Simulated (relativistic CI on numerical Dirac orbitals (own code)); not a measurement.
```
atom V  Z=23  charge=4  electrons=19
nucleus A=51  rms_radius_fm=3.6002
hamiltonian dirac-coulomb  breit=on  qed=on  c_scale=1
orbitals kli  potential=per-configuration
slater_scale 0.9
correlation none
mixing on
configurations
  [Ar] 3d
  [Ne] 3s2 3p5 3d2
end
absorption M2,3 T=300 lorentz=1.2 gauss=0.3
crystal_field D3d 10Dq=30000 Dsigma=-510 Dtau=300
```

Multiplet model: relativistic Dirac–Coulomb–Breit theory, one configuration a step, Slater integrals scaled by 0.9, 300 K, Voigt broadening (Lorentzian 1.2 eV, Gaussian 0.3 eV full widths), computed with a radial Dirac CI code. Dichroism is for the ground state at zero temperature, magnetised by an exchange field of 10 meV on Sz.

The M₂,₃ X-ray absorption spectrum that results, with the strongest transitions as sticks:

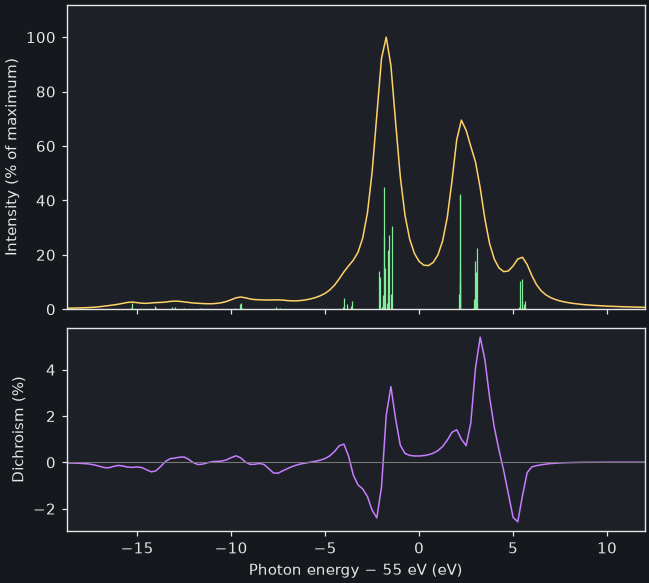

The main maxima lie at 53.2 eV (100), 57.3 eV (70) and 60.4 eV (19), heights in % of the largest; the centroid is at 54.8 eV. The ground state has S = 0.50. The circular dichroism (Δm = −1 less Δm = +1) is largest at 58.2 eV, 5 % of the isotropic maximum. The magnetised ground state has ⟨Lz⟩ = 0.06 and ⟨Sz⟩ = −0.45.

Limits of the model: free-ion energies, so absolute edge positions are off by a few eV from solids; core and valence shell share one n, so the strongest features autoionise and are far broader and can lie several eV off in experiment.
